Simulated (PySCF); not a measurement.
P₂H₂F₂: NMR shielding calculation

System: P₂H₂F₂, SMILES FP(F)P.
Method: GIAO PBE0/pcSseg-1 NMR shielding, non-relativistic, gas phase (PySCF 2.14.0).

The geometry comes from this level: GFN2-xTB. Figures and captions count atoms from 1; the log counts them from 0 in places.

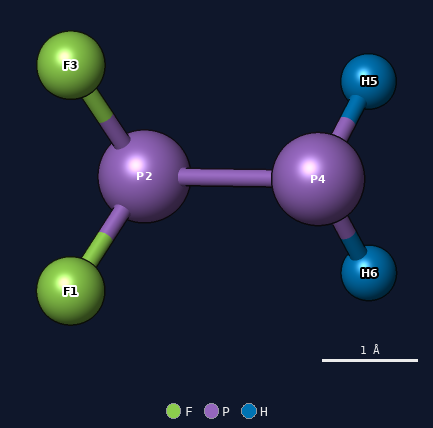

**Figure 1.** The structure as given in the input (ball-and-stick view, seen on its broad side; atoms are numbered from 1 in the order of the input).

Summary:

| quantity | value |
| --- | --- |
| outcome | converged |
| total energy | −883.137285 hartree |
| HOMO | −7.46 eV |
| LUMO | −0.86 eV |
| dipole moment | 2.50 D |
| isotropic shielding, F | 279.0 to 279.0 ppm |
| isotropic shielding, P | −21.3 to 488.6 ppm |
| isotropic shielding, H | 29.2 ppm |
| hardware | 1 CPU thread, shared host |
| wall time | 16 s |
| peak memory | 0.39 GiB |

Input file:
```
{"job": {"kind": "nmr", "xc": "PBE0", "basis": "pcSseg-1"}, "charge": 0, "multiplicity": 1}
F     -1.520990    -0.990049    -0.864247
P     -0.812564     0.414748    -0.471970
F     -1.695053     0.623946     0.871927
P      0.975378    -0.422399     0.486703
H      1.452045     0.871022     0.715132
H      1.604307    -0.495278    -0.759120
```

The first line tells a small driver script what to run in PySCF; the rest is the geometry in Å.

Run as:
```bash
OMP_NUM_THREADS=1 python <driver script> task.json out
```

Output:
```
coarse grid: 6664 points
cycle   1  E = -883.0213603972  dE =  3.435e-01  |g| = 6.906e-01  |ddm| = 2.280e+00
cycle   2  E = -882.8937854929  dE =  1.276e-01  |g| = 1.145e+00  |ddm| = 1.112e+00
cycle   3  E = -883.1017125239  dE = -2.079e-01  |g| = 3.670e-02  |ddm| = 6.761e-01
cycle   4  E = -883.1019007554  dE = -1.882e-04  |g| = 1.914e-02  |ddm| = 6.132e-02
cycle   5  E = -883.1019907364  dE = -8.998e-05  |g| = 4.438e-03  |ddm| = 3.407e-02
cycle   6  E = -883.1019967175  dE = -5.981e-06  |g| = 4.325e-04  |ddm| = 7.660e-03
final grid: 57808 points
cycle   7  E = -883.1372843475  dE = -1.641e-05  |g| = 1.345e-03  |ddm| = 1.629e-02
cycle   8  E = -883.1372845690  dE = -2.215e-07  |g| = 1.029e-03  |ddm| = 3.592e-03
cycle   9  E = -883.1372848372  dE = -2.682e-07  |g| = 1.803e-04  |ddm| = 1.557e-03
cycle  10  E = -883.1372848405  dE = -3.264e-09  |g| = 1.165e-04  |ddm| = 1.633e-04
cycle  11  E = -883.1372848424  dE = -1.919e-09  |g| = 1.528e-05  |ddm| = 6.810e-05
cycle  12  E = -883.1372848425  dE = -4.684e-11  |g| = 2.303e-06  |ddm| = 1.521e-05
```

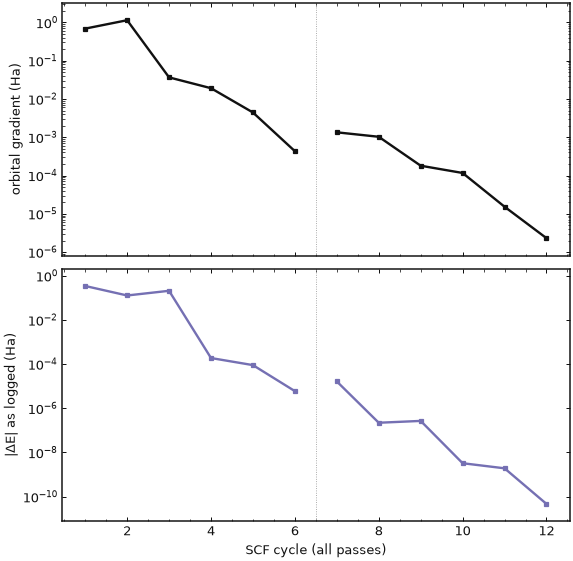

**Figure 2.** Convergence of the self-consistent field: orbital gradient and size of the energy change against the SCF cycle. The dotted line marks the change from a coarse to the final integration grid. The first 6 cycles use a coarse grid, the final grid takes over at cycle 7, and the field converges after 12 cycles in all.

```
converged SCF energy = -883.1372848425

GIAO shielding tensors (ppm)
atom      isotropic    diamagn.    paramagn.     s11        s22        s33       span
  0 F      278.962     472.903    -193.941     97.277    240.062    499.547    402.270
  1 P      -21.315     959.866    -981.181   -274.202    -14.843    225.100    499.302
  2 F      279.014     472.911    -193.896     97.458    239.853    499.731    402.273
  3 P      488.567     966.405    -477.838    405.166    454.691    605.844    200.678
  4 H       29.199      29.459      -0.260     25.555     26.782     35.260      9.705
  5 H       29.191      29.450      -0.259     25.551     26.768     35.255      9.703
```

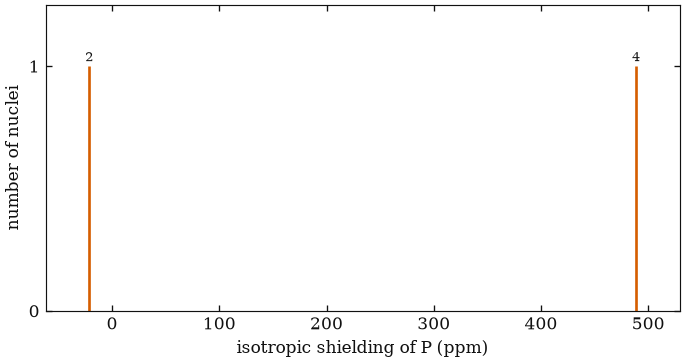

**Figure 3.** Isotropic shieldings of the phosphorus nuclei in this fixed geometry, labelled by atom number; shielding grows to the right, so chemical shift grows to the left. The least shielded is P2 (−21.3 ppm), the most shielded P4 (488.6 ppm).

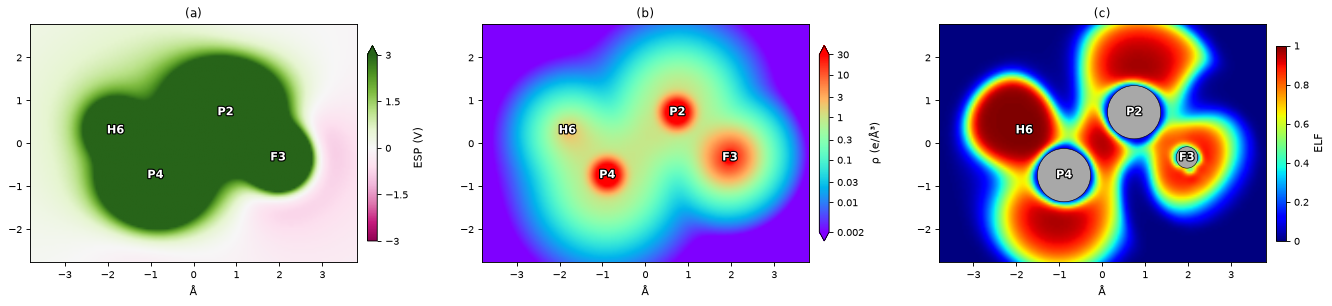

**Figure 4.** (a) molecular electrostatic potential; (b) electron density; (c) ELF on the plane of atoms P2, P4 and H6. Grey discs, where drawn, cover atomic cores. The section cuts through P, F and H sites. P–F (1.62 Å): ρ is about 1.2 e/Å³ halfway; the ELF peaks at about 0.80 between the atoms (a polar covalent bond). P–H (1.40 Å): ρ at the midpoint is about 1.1 e/Å³; the ELF climbs to about 1 towards the hydrogen, as it does in any bond to H.

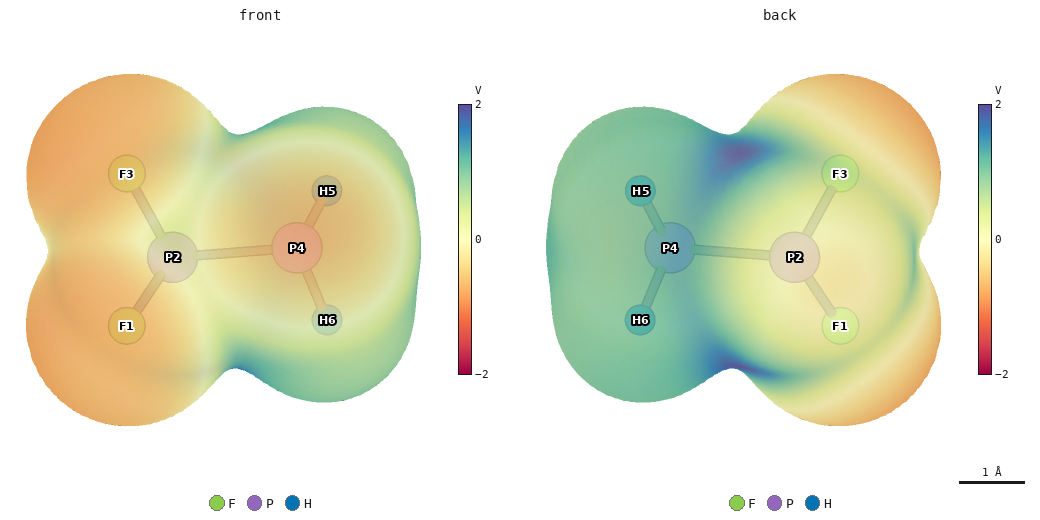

**Figure 5.** The molecular electrostatic potential painted on the density surface at 0.002 e/bohr³, seen face on and from behind; the colour scale runs from red (negative) to blue (positive).

Hardware: one thread of AMD EPYC. The machine was shared with other jobs.
